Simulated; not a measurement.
# Phonon dispersion of Bi

A single layer of Bi with a hexagonal cell, 1.7 Å from its lowest to its highest nuclei, a = 4.206 Å in the plane. The plot shows phonons computed with LDA from force constants that density-functional perturbation theory gave on 3 × 3 × 1 wavevectors. Acoustic and optical branches have colours of their own.

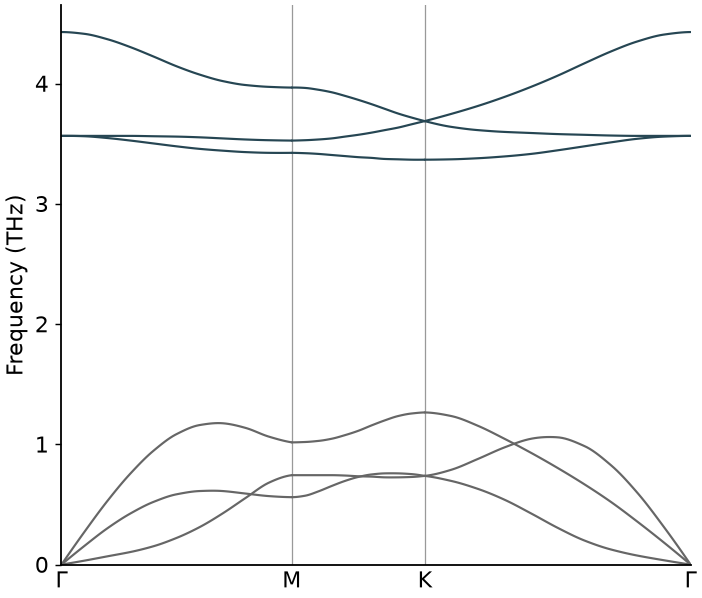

## Read from the plot

1. What is the widest gap in the spectrum on these lines?
2. How many atoms does the primitive cell hold, judging by the number of branches?
3. What is the highest frequency on the path, in THz and in cm⁻¹?

## Answers

1. It runs from 1.27 to 3.37 THz, with three branches below it.
2. Two: there are 6 branches, three for each atom.
3. 4.43 THz, which is 148 cm⁻¹.

Run time: 53 s on 8 threads of Arm Neoverse V2, shared host (DFPT phonons, LDA, Bi, 2 atoms, k-mesh 9×9×1, cutoff 420 eV, q-mesh 3×3×1).
